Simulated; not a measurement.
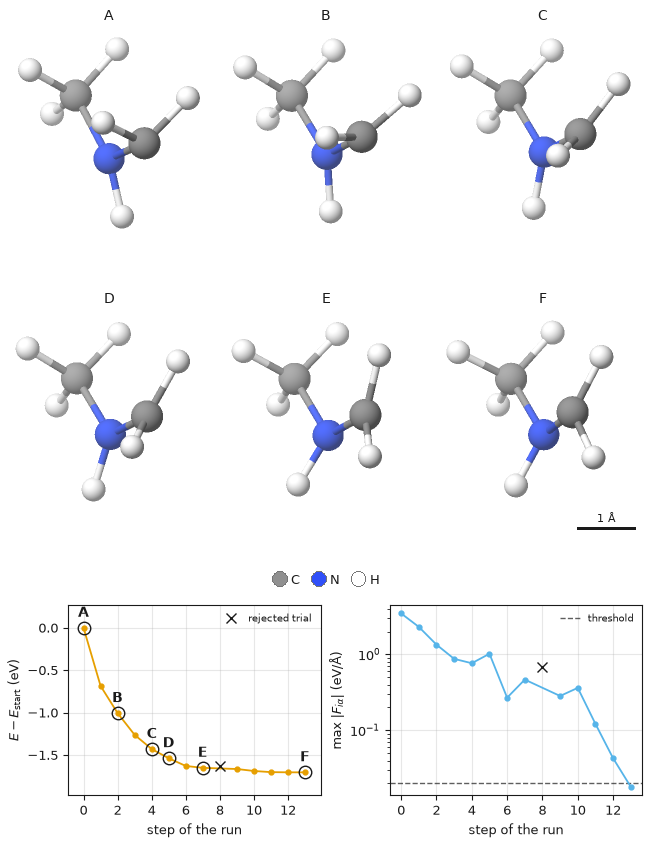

Frames of a relaxation of C₂H₆N (multiplicity 2), marked on the history of the run. Style: ball-and-stick. Shown from a free direction.

The run was meant to prepare an end point of a later path (hydrogen shift) calculation, from a guessed geometry; whether the relaxed structure still is that end point isn't judged here.

These are results of UKS PBE0/def2-SVP, not measurements. Set-up: collinear spin; force threshold 0.02 eV/Å; at most 50 steps.

Describe the path.

Answer. The atom that moves furthest after the best rigid fit is an H atom (1.34 Å). Largest moves by element: H 1.34 Å, C 0.29 Å, N 0.18 Å. Some distances before and after: C–N 1.407 → 1.437 Å, C–N 1.407 → 1.381 Å, H–N 1.040 → 1.014 Å, C–H 1.089 → 1.100 Å. Bond angles that change, for instance: C–N–H 149.2° → 114.3°, C–N–H 95.3° → 114.8°, H–C–H 105.7° → 118.3°. After 12 accepted moves (13 points after the start) the energy has fallen by 1.703 eV. Largest force component: 3.5 eV/Å at the start, 0.018 eV/Å at the end. The line search rejected the trial step at point 8 of the run, counted from 0. From step 0 to 2: an H atom moves most (0.38 Å), energy −1.005 eV. From step 2 to 4: an H atom moves most (0.39 Å), energy −0.423 eV. From step 4 to 5: an H atom moves most (0.19 Å), energy −0.109 eV. From step 5 to 7: an H atom moves most (0.39 Å), energy −0.113 eV. From step 7 to 13: a C atom moves most (0.21 Å), energy −0.053 eV.

The PBE0/def2-SVP relaxation behind this (9 atoms in its input) needed 26 s on 2 threads of Arm Neoverse V1, with a peak memory of 0.16 GiB. Command: `dft run input.yaml --threads 2 --pin off --max-ram 3072MiB --backend cpu --events-out ev --progress --plain --runs-dir out`. The host was shared, and the program was a development build.
